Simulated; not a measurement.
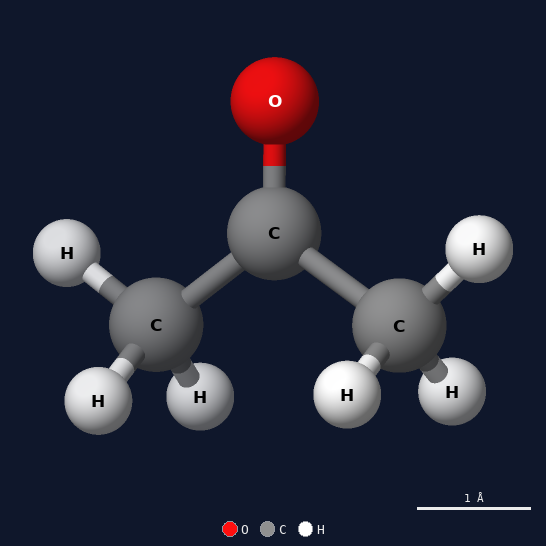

The species is neutral and a spin singlet. Geometry: a fixed input geometry, not necessarily a minimum. Basis: cc-pVDZ. Computed at fixed atoms with the program. R, U and RO name restricted, unrestricted and restricted open-shell orbitals; core potentials come with def2 and Stuttgart sets past Kr, some runs use density fitting (about 1 meV), and each entry rests on the lowest determinant that the runs found.

```xyz
10
charge 0, multiplicity 1
O    -0.0186   -0.0092   -1.1695
C    -0.0430    0.0253   -0.0033
C    -0.0277    1.2393    0.7950
C     0.0376   -1.2990    0.8275
H     0.0351    2.1142    0.1515
H    -0.9375    1.3310    1.4341
H     0.8561    1.3197    1.4654
H    -0.0079   -2.1021    0.1597
H     0.9159   -1.2748    1.4358
H    -0.8417   -1.3152    1.4151
```

Give total energies (hartree) and correlation energies for R-MP2 (4 frozen); RHF.

| method | energy (Eh) | correlation (mEh) |
| --- | --- | --- |
| RHF | -191.9673 | – |
| R-MP2 (4 frozen) | -192.5615 | -594.1 |
